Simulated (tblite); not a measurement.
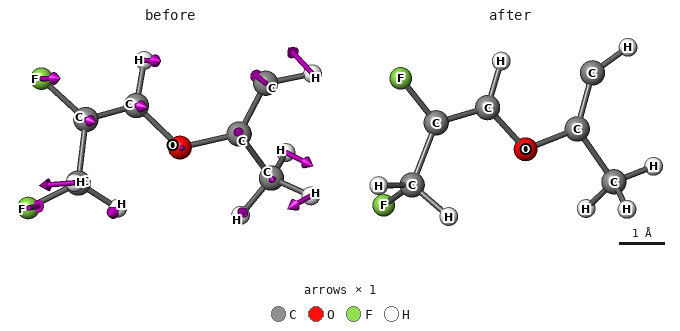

The structure of C₆H₇F₂O (multiplicity 2) before (left) and after (right) a relaxation, at one scale. The purple arrows give the displacements, at their true length.

A ball-and-stick model, seen at a tilt.

Computed with tblite, GFN2-xTB geometry optimisation, gas phase. 

### Summarise the run.

An H atom moves most after the best rigid fit: 1.18 Å. By element the largest moves are H 1.18 Å, C 0.85 Å, F 0.70 Å, O 0.13 Å. Near-neighbour distances that change, for instance: C–H 1.109 → 1.060 Å, C–H 1.131 → 1.085 Å, C–C 1.341 → 1.300 Å, C–C 1.480 → 1.516 Å. Bond angles that change, for instance: C–C–H 119.2° → 138.5°, C–C–C 118.3° → 126.8°, C–C–O 117.9° → 109.8°. Among other motions, groups turn about C–C by about 55°, C–C by about 40°, C–O by about 30°. After 146 geometry steps the energy has fallen by 59.2 kJ/mol.

Cost: the GFN2-xTB geometry optimisation behind this (16 atoms in its input) needed 0.69 s of wall time on one thread of Arm Neoverse V2, with a peak memory of 0.18 GiB. The host was shared with other jobs, which can slow a run.
